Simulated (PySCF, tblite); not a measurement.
# CH₂BrCl: deprotonation

What do calculations give for the deprotonation of CH₂BrCl (`ClCBr`)?

Computed with tblite 0.8.0 and PySCF 2.14.0 and routines of our own; the level stands in each step. Atoms count from 0.

## 1. The starting structure

5 atoms, charge 0, multiplicity 1; geometry from: start built from the parent or by distance geometry.

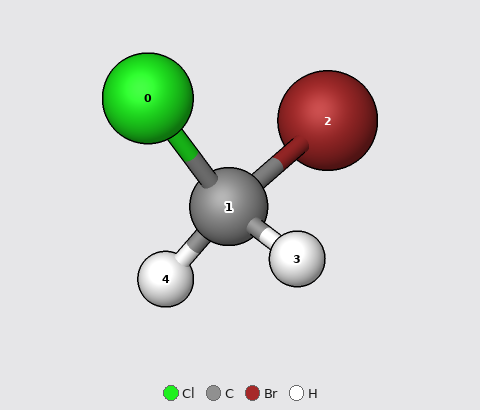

The starting geometry (chlorine green, carbon grey, bromine red, hydrogen white).

## 2. Relaxing the molecule with GFN2-xTB

The job: settings as JSON, then the geometry in Å.

```
{"job": {"kind": "relax", "xc": "GFN2-xTB", "basis": "xTB"}, "charge": 0, "multiplicity": 1}
Cl    -1.311200     1.063600    -0.015700
C     -0.057400    -0.140200    -0.035900
Br     1.708300     0.678100    -0.017300
H     -0.145600    -0.743800     0.894500
H     -0.176800    -0.852100    -0.860000
```

Started as:

```
OMP_NUM_THREADS=1 python redox_run.py task.json out
```

This one command runs all jobs of the session in turn.

What it wrote:

```text
step      E/eV     max force
  0    -320.44338    1.368
  1    -320.47211    0.462
  2    -320.48320    0.414
  3    -320.49230    0.341
  4    -320.49876    0.290
  5    -320.50090    0.152
  6    -320.50199    0.095
  7    -320.50245    0.071
  8    -320.50281    0.077
  9    -320.50306    0.057
 10    -320.50321    0.037
 11    -320.50325    0.017
 12    -320.50327    0.012
 13    -320.50327    0.014
 14    -320.50328    0.012
 15    -320.50329    0.006
```

The steps of the relaxation:

| step | energy from step 0 (eV) | largest force (eV/Å) |
| --- | --- | --- |
| 0 | 0.0000 | 1.3684 |
| 1 | -0.0287 | 0.4618 |
| 2 | -0.0398 | 0.4141 |
| 3 | -0.0489 | 0.3411 |
| 4 | -0.0554 | 0.2898 |
| 5 | -0.0575 | 0.1515 |
| 6 | -0.0586 | 0.0950 |
| 7 | -0.0591 | 0.0713 |
| 8 | -0.0594 | 0.0766 |
| 9 | -0.0597 | 0.0569 |
| 10 | -0.0598 | 0.0371 |
| 11 | -0.0599 | 0.0173 |
| 12 | -0.0599 | 0.0117 |
| 13 | -0.0599 | 0.0136 |
| 14 | -0.0599 | 0.0118 |
| 15 | -0.0599 | 0.0062 |

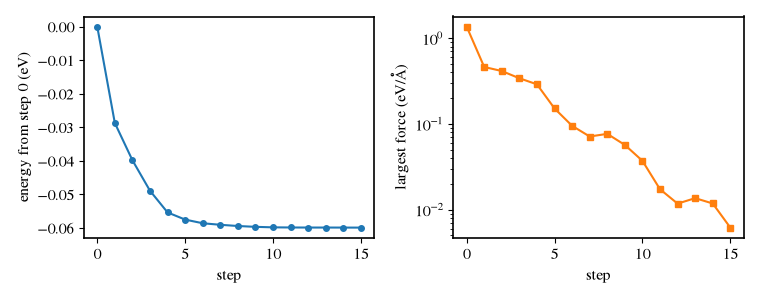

Energy and force, step by step.

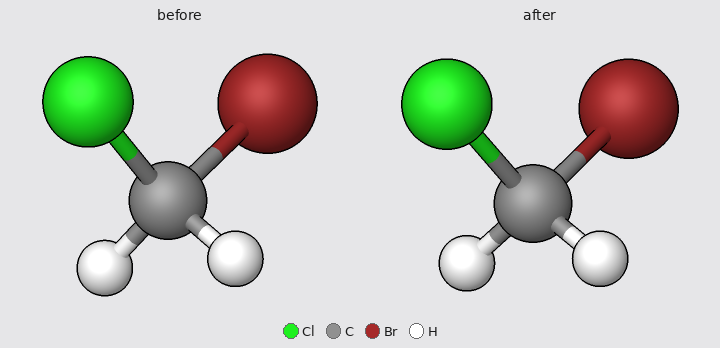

Before and after, at one scale.

Distances of close pairs at the start and the end, largest changes first:

| bond | before (Å) | after (Å) | change (Å) |
| --- | --- | --- | --- |
| Cl0–C1 | 1.738 | 1.774 | +0.036 |
| C1–H3 | 1.113 | 1.088 | -0.024 |
| C1–H4 | 1.096 | 1.088 | -0.008 |
| C1–Br2 | 1.946 | 1.939 | -0.007 |

The next job starts from the end point, and lists it.

## 3. Vibrational analysis with GFN2-xTB

The job: settings as JSON, then the geometry in Å.

```
{"job": {"kind": "ir", "xc": "GFN2-xTB", "basis": "xTB"}, "charge": 0, "multiplicity": 1}
Cl    -1.349850     1.055545    -0.032954
C     -0.058268    -0.160185    -0.001119
Br     1.709724     0.635930    -0.039225
H     -0.136373    -0.732893     0.920771
H     -0.147988    -0.792691    -0.881843
```

What it wrote:

```text
mode    cm-1     km/mol
  1     205.5      4.64
  2     552.0     31.00
  3     675.8      2.75
  4     833.7      0.48
  5    1109.0      0.05
  6    1182.8    152.95
  7    1372.0      2.46
  8    2984.6      1.64
  9    2996.4      2.79
ZPE 71.247  H(298)-E 83.744  G(298)-E -2.489 kJ/mol  S 289.23 J/(mol K)
```

Which atoms move in the most intense modes:

| cm⁻¹ | km/mol | atoms |
| --- | --- | --- |
| 206 | 4.6 | Cl0 58 %, Br2 31 %, C1 10 % |
| 552 | 31.0 | C1 79 %, Br2 12 % |
| 676 | 2.8 | C1 66 %, Cl0 28 % |
| 834 | 0.5 | H4 37 %, H3 37 %, C1 25 % |
| 1183 | 152.9 | H3 45 %, H4 45 % |
| 1372 | 2.5 | H3 47 %, H4 46 % |
| 2985 | 1.6 | H3 51 %, H4 45 % |
| 2996 | 2.8 | H4 48 %, H3 42 % |

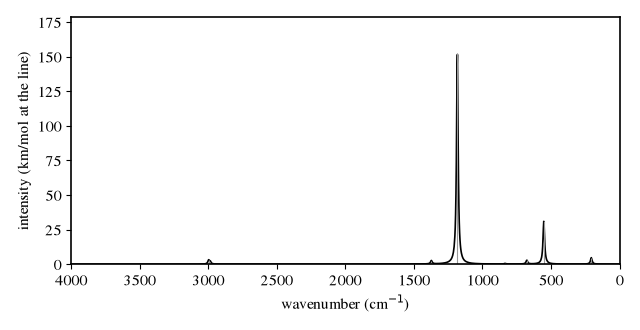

The infrared spectrum from these modes, unscaled. Lines are broadened to a width of 14 cm⁻¹ (Lorentzian).

## 4. Geometry optimisation at PBE0-D3(BJ)/ma-def2-SVP

The job: settings as JSON, then the geometry in Å.

```
{"job": {"xc": "PBE0", "basis": "ma-def2-SVP", "d3": "d3bj", "grid": 1, "kind": "geom"}, "charge": 0, "multiplicity": 1}
Cl    -1.349850     1.055545    -0.032954
C     -0.058268    -0.160185    -0.001119
Br     1.709724     0.635930    -0.039225
H     -0.136373    -0.732893     0.920771
H     -0.147988    -0.792691    -0.881843
```

What it wrote:

```text
step   0  E = -3072.68613806  max force = 0.010852
step   1  E = -3072.68530104  max force = 0.019517
step   2  E = -3072.68602607  max force = 0.008687
step   3  E = -3072.68624639  max force = 0.003852
step   4  E = -3072.68630111  max force = 0.000238
step   5  E = -3072.68630188  max force = 0.000056
optimisation converged
```

Run time: 9.2 s. Hardware: 1 thread of AMD EPYC 9R14, shared host.

The steps of the relaxation: (the energy doesn't fall at every step)

| step | energy from step 0 (eV) | largest force component (eV/Å) |
| --- | --- | --- |
| 0 | 0.0000 | 0.5580 |
| 1 | 0.0228 | 1.0036 |
| 2 | 0.0030 | 0.4467 |
| 3 | -0.0029 | 0.1981 |
| 4 | -0.0044 | 0.0122 |
| 5 | -0.0045 | 0.0029 |

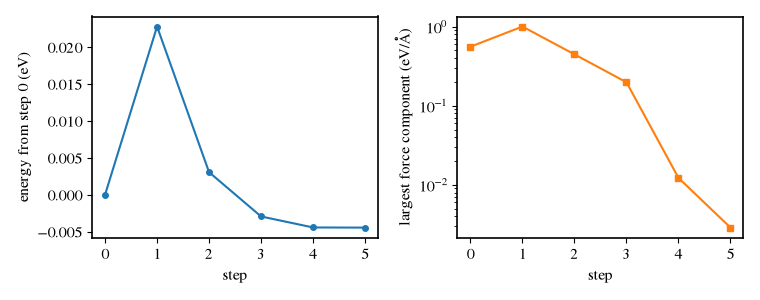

Energy and largest force along the relaxation.

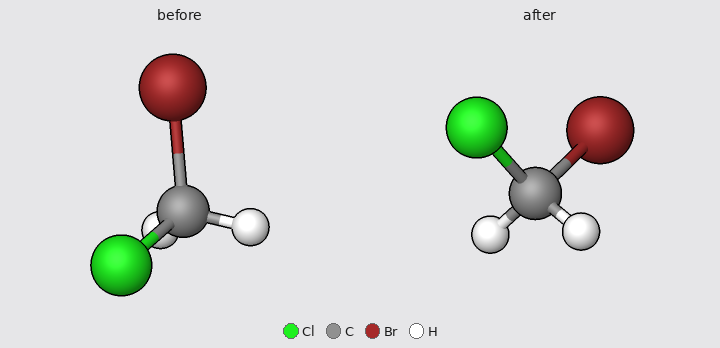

Before and after, at one scale.

Close pairs (by a distance rule), those that changed most:

| bond | before (Å) | after (Å) | change (Å) |
| --- | --- | --- | --- |
| C1–Br2 | 1.939 | 1.928 | -0.011 |
| Cl0–C1 | 1.774 | 1.765 | -0.009 |
| C1–H4 | 1.088 | 1.095 | +0.007 |
| C1–H3 | 1.088 | 1.095 | +0.007 |

The next job starts from the end point, and lists it.

| at the end point | value |
| --- | --- |
| point group (found at 0.08 Å tolerance) | Cs |
| rotational constants (GHz, main isotopes) | 29.864, 2.108, 1.994 |
| dipole moment (D) | 1.71 |

## 5. Harmonic vibrations (CH₂BrCl): PBE0-D3(BJ)/ma-def2-SVP

The job: settings as JSON, then the geometry in Å.

```
{"job": {"xc": "PBE0", "basis": "ma-def2-SVP", "d3": "d3bj", "grid": 2, "kind": "hessian"}, "charge": 0, "multiplicity": 1}
Cl     0.367220     1.674700    -0.056371
C     -0.156377    -0.010221    -0.005207
Br     1.301466    -1.272277     0.014775
H     -0.737271    -0.167500     0.909237
H     -0.755451    -0.216994    -0.897784
```

What it wrote:

```text
coarse grid: 23776 points
cycle   1  E = -3072.6663676173  dE = -8.938e-01  |g| = 2.695e-01  |ddm| = 2.240e+00
cycle   2  E = -3072.6442921941  dE =  2.208e-02  |g| = 4.005e-01  |ddm| = 6.783e-01
cycle   3  E = -3072.6861009459  dE = -4.181e-02  |g| = 3.584e-02  |ddm| = 4.100e-01
cycle   4  E = -3072.6862817767  dE = -1.808e-04  |g| = 9.946e-03  |ddm| = 3.730e-02
cycle   5  E = -3072.6862996600  dE = -1.788e-05  |g| = 2.675e-03  |ddm| = 1.619e-02
cycle   6  E = -3072.6863018289  dE = -2.169e-06  |g| = 3.949e-04  |ddm| = 5.045e-03
final grid: 46776 points
cycle   7  E = -3072.6862817645  dE = -4.432e-09  |g| = 4.342e-04  |ddm| = 1.393e-03
cycle   8  E = -3072.6862817439  dE =  2.057e-08  |g| = 5.437e-04  |ddm| = 1.226e-03
cycle   9  E = -3072.6862818079  dE = -6.406e-08  |g| = 6.522e-05  |ddm| = 6.274e-04
cycle  10  E = -3072.6862818090  dE = -1.089e-09  |g| = 9.288e-06  |ddm| = 8.024e-05
cycle  11  E = -3072.6862818091  dE = -3.001e-11  |g| = 8.085e-07  |ddm| = 1.292e-05
converged SCF energy = -3072.6862818091

mode    cm-1
  1     231.2
  2     627.6
  3     758.7
  4     851.2
  5    1144.7
  6    1247.4
  7    1427.7
  8    3145.6
  9    3242.5
ZPE 75.822  H(298)-E 87.986  G(298)-E 2.380 kJ/mol  S 287.13 J/(mol K)
```

Run time: 25 s. Hardware: 1 thread of AMD EPYC 9R14, shared host; peak memory 0.98 GiB.

Zero-point energy 75.82 kJ/mol (xTB gave 71.25).

## 6. Single point (CH₂BrCl): wB97X-D3(BJ)/ma-def2-TZVP

Geometry: PBE0-D3(BJ)/ma-def2-SVP.

The job: settings as JSON, then the geometry in Å.

```
{"job": {"kind": "sp", "xc": "wB97X", "basis": "ma-def2-TZVP", "d3": "d3bj", "grid": 2}, "charge": 0, "multiplicity": 1}
Cl     0.367220     1.674700    -0.056371
C     -0.156377    -0.010221    -0.005207
Br     1.301466    -1.272277     0.014775
H     -0.737271    -0.167500     0.909237
H     -0.755451    -0.216994    -0.897784
```

What it wrote:

```text
coarse grid: 23776 points
cycle   1  E = -3073.5646061351  dE = -8.153e-01  |g| = 5.114e-01  |ddm| = 1.662e+00
cycle   2  E = -3073.5681802751  dE = -3.574e-03  |g| = 5.299e-01  |ddm| = 6.379e-01
cycle   3  E = -3073.6304823451  dE = -6.230e-02  |g| = 4.792e-02  |ddm| = 2.983e-01
cycle   4  E = -3073.6308225187  dE = -3.402e-04  |g| = 2.065e-02  |ddm| = 4.020e-02
cycle   5  E = -3073.6309279494  dE = -1.054e-04  |g| = 4.084e-03  |ddm| = 2.224e-02
cycle   6  E = -3073.6309389235  dE = -1.097e-05  |g| = 1.166e-03  |ddm| = 9.812e-03
cycle   7  E = -3073.6309398090  dE = -8.855e-07  |g| = 3.013e-04  |ddm| = 3.141e-03
final grid: 46776 points
cycle   8  E = -3073.6309244848  dE = -5.469e-08  |g| = 1.612e-04  |ddm| = 6.283e-04
cycle   9  E = -3073.6309244947  dE = -9.893e-09  |g| = 1.208e-04  |ddm| = 3.094e-04
cycle  10  E = -3073.6309244980  dE = -3.327e-09  |g| = 2.757e-05  |ddm| = 8.244e-05
converged SCF energy = -3073.6309244980
```

Run time: 2.5 s. Hardware: 1 thread of AMD EPYC 9R14, shared host; peak memory 0.55 GiB.

## 7. Geometry optimisation with GFN2-xTB

This step treats CHBrCl−, `Cl[CH-]Br`.

The job: settings as JSON, then the geometry in Å.

```
{"job": {"kind": "relax", "xc": "GFN2-xTB", "basis": "xTB"}, "charge": -1, "multiplicity": 1}
Cl     0.383500     1.668600    -0.061700
C     -0.167100    -0.001600    -0.028200
Br     1.318900    -1.279900     0.018000
H     -0.757900    -0.202400    -0.918400
```

What it wrote:

```text
step      E/eV     max force
  0    -311.62014    2.140
  1    -311.70290    1.556
  2    -311.79387    0.616
  3    -311.80192    0.450
  4    -311.81207    0.219
  5    -311.81366    0.160
  6    -311.81453    0.040
  7    -311.81458    0.024
  8    -311.81462    0.018
  9    -311.81464    0.013
 10    -311.81464    0.010
```

Relaxation path:

| step | energy from step 0 (eV) | largest force (eV/Å) |
| --- | --- | --- |
| 0 | 0.0000 | 2.1399 |
| 1 | -0.0828 | 1.5558 |
| 2 | -0.1737 | 0.6162 |
| 3 | -0.1818 | 0.4504 |
| 4 | -0.1919 | 0.2192 |
| 5 | -0.1935 | 0.1601 |
| 6 | -0.1944 | 0.0400 |
| 7 | -0.1944 | 0.0236 |
| 8 | -0.1945 | 0.0178 |
| 9 | -0.1945 | 0.0128 |
| 10 | -0.1945 | 0.0097 |

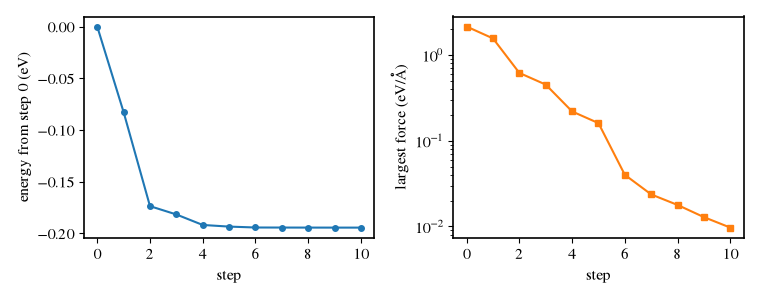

Energy and force, step by step.

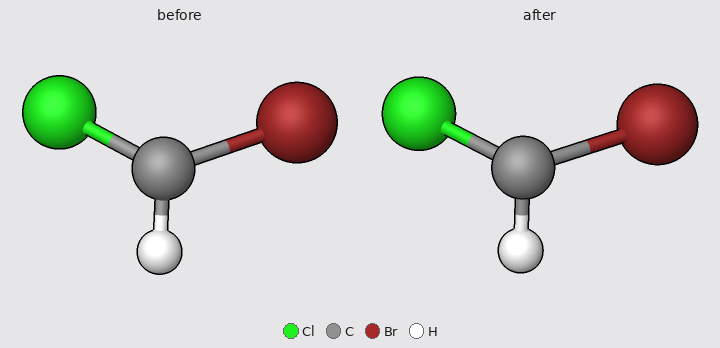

The geometry before (left) and after (right).

Distances of close pairs at the start and the end, largest changes first:

| bond | before (Å) | after (Å) | change (Å) |
| --- | --- | --- | --- |
| Cl0–C1 | 1.759 | 1.838 | +0.079 |
| C1–Br2 | 1.961 | 2.022 | +0.062 |
| C1–H3 | 1.087 | 1.117 | +0.030 |

The next job starts from the end point, and lists it.

## 8. Harmonic vibrations with GFN2-xTB

The job: settings as JSON, then the geometry in Å.

```
{"job": {"kind": "ir", "xc": "GFN2-xTB", "basis": "xTB"}, "charge": -1, "multiplicity": 1}
Cl     0.398888     1.682833    -0.097531
C     -0.255391    -0.027106     0.068898
Br     1.329716    -1.279957    -0.017459
H     -0.695887    -0.191016    -0.944203
```

What it wrote:

```text
mode    cm-1     km/mol
  1     196.4      0.76
  2     467.6      4.67
  3     584.3     15.37
  4    1024.7      1.66
  5    1218.8     72.15
  6    2667.4     96.99
ZPE 36.840  H(298)-E 49.469  G(298)-E -37.019 kJ/mol  S 290.08 J/(mol K)
```

Which atoms move in the most intense modes:

| cm⁻¹ | km/mol | atoms |
| --- | --- | --- |
| 196 | 0.8 | Cl0 59 %, Br2 32 % |
| 468 | 4.7 | C1 85 % |
| 584 | 15.4 | C1 74 %, Cl0 24 % |
| 1025 | 1.7 | H3 86 %, C1 13 % |
| 1219 | 72.2 | H3 95 % |
| 2667 | 97.0 | H3 93 % |

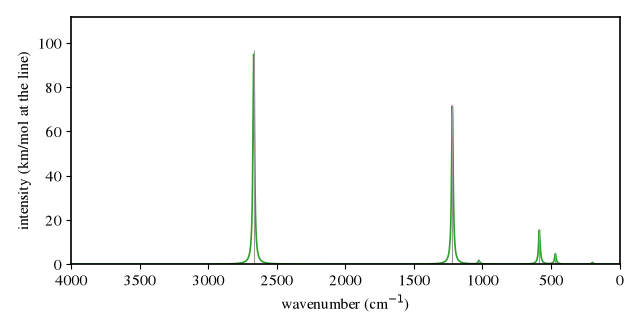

The infrared spectrum from these modes, unscaled. Lines are broadened to a width of 14 cm⁻¹ (Lorentzian).

[end of part 1 of 2]
